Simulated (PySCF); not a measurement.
# UMP2/6-31G(d,p) (spherical functions) run of C2HF2 (SMILES F/[C]=C\F)

Aim: the vertical ionisation energy of C2HF2 at UMP2/6-31G** (spherical functions), from 2 runs. Input form: a Python script.

The results are computed with PySCF 2.14.0.

## 1. The system as given

The species is C2HF2 (5 atoms), meant as a doublet with charge 0. As SMILES, `F/[C]=C\F`. The shape is that of a PBE0-D4/def2-TZVP optimisation.

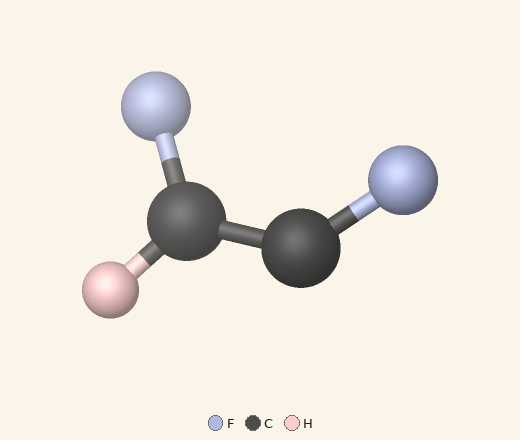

Viewed from a chosen angle; fluorine light blue, carbon dark grey, hydrogen pink.

## 2. The energy at UMP2/6-31G(d,p) (spherical functions)

The input, input.py:

```python
from pyscf import gto, mp

mol = gto.Mole()
mol.atom = [
    ('F', (-1.049400, 0.476000, -1.486200)),
    ('C', (-0.104000, -0.180300, -0.893200)),
    ('C', (0.314100, -0.175100, 0.351300)),
    ('F', (-0.242000, 0.599600, 1.294700)),
    ('H', (1.131100, -0.793900, 0.692000)),
]
mol.max_memory = 1860
mol.charge = 0
mol.spin = 1
mol.basis = '6-31g**'
mol.verbose = 4
mol.build()

mf = mol.UHF()
mf.conv_tol = 1e-10
mf.kernel()
if not mf.converged:
    mf = mf.newton().run(mf.mo_coeff, mf.mo_occ)

pt = mp.MP2(mf, frozen=4).run()
energy = pt.e_tot
print('Final energy', energy)
```

Run with:

```sh
OMP_NUM_THREADS=1 python input.py
```

What it wrote:

```text
PySCF version 2.14.0

[... 113 lines left out ...]
converged SCF energy = -275.071528000812  <S^2> = 0.95117949  2S+1 = 2.1919667
[... 1 line left out ...]
******** <class 'pyscf.mp.ump2.UMP2'> ********
nocc = (np.int64(12), np.int64(11)), nmo = (57, 57)
frozen orbitals 4
E(UMP2) = -275.622789454597  E_corr = -0.551261453785089
E(SCS-UMP2) = -275.60154155485  E_corr = -0.530013554037292
E_corr(same-spin) = -0.151730989044017
E_corr(oppo-spin) = -0.399530464741072
Final energy -275.62278945459747
```

Wall time 1.6 s (1 thread of Arm Neoverse V1, shared host); peak memory 0.14 GiB.

## 3. The singlet cation

The input, job.py:

```python
from pyscf import gto, scf, mp

system = gto.M(
    atom='''
F     -1.049400     0.476000    -1.486200
C     -0.104000    -0.180300    -0.893200
C      0.314100    -0.175100     0.351300
F     -0.242000     0.599600     1.294700
H      1.131100    -0.793900     0.692000
''',
    spin=0,
    charge=1,
    basis='6-31g**',
    max_memory=1860,
    verbose=3,
)

mf = scf.RHF(system)
mf.conv_tol = 1e-10
mf.kernel()
if not mf.converged:
    mf = mf.newton().run(mf.mo_coeff, mf.mo_occ)

pt = mp.MP2(mf, frozen=4).run()
etot = pt.e_tot
print(f'total energy: {etot:.8f} hartree')
```

Run with:

```sh
OMP_NUM_THREADS=1 python job.py
```

What it wrote:

```text
converged SCF energy = -274.653516808861
E(RMP2) = -275.231170038756  E_corr = -0.577653229895477
E(SCS-RMP2) = -275.213748658761  E_corr = -0.560231849900596
total energy: -275.23117004 hartree
```

Run time: 1.1 s. Hardware: 1 thread of Arm Neoverse V1, shared host; peak memory 0.14 GiB.

## 4. Summary of results

Level: UMP2/6-31G** (spherical functions), 4 core orbitals frozen.

| quantity | value |
| --- | --- |
| doublet C2HF2: total energy | -275.62279 Eh |
| doublet C2HF2: dipole moment (Hartree–Fock density) | 1.85 D |
| doublet C2HF2: HOMO energy (Hartree–Fock orbitals) (highest over α and β) | -10.78 eV |
| doublet C2HF2: LUMO energy (Hartree–Fock orbitals) (lowest over α and β) | 2.76 eV |
| doublet C2HF2: correlation energy (4 core orbitals frozen) | -551.3 mEh |
| doublet C2HF2: ⟨S²⟩ of the reference determinant | 0.951 |
| singlet cation: total energy | -275.23117 Eh |
| singlet cation: HOMO energy (Hartree–Fock orbitals) | -19.67 eV |
| singlet cation: LUMO energy (Hartree–Fock orbitals) | -9.24 eV |
| singlet cation: HOMO–LUMO gap (Hartree–Fock orbitals) | 10.43 eV |
| singlet cation: correlation energy (4 core orbitals frozen) | -577.7 mEh |
| vertical ionisation energy (to the singlet cation) | 10.657 eV |

The vertical ionisation energy comes to 10.66 eV (1028 kJ/mol). Only the singlet of the ionised species was computed; a triplet could lie lower. ⟨S²⟩ (doublet C2HF2) is 0.95 where a pure doublet has 0.75: the reference is spin-contaminated. Mulliken charges (doublet C2HF2) of the mean-field density run from -0.40 on F4 to +0.36 on C2; they depend strongly on the basis. Mulliken charges (singlet cation) of the mean-field density run from -0.27 on F4 to +0.69 on C2.
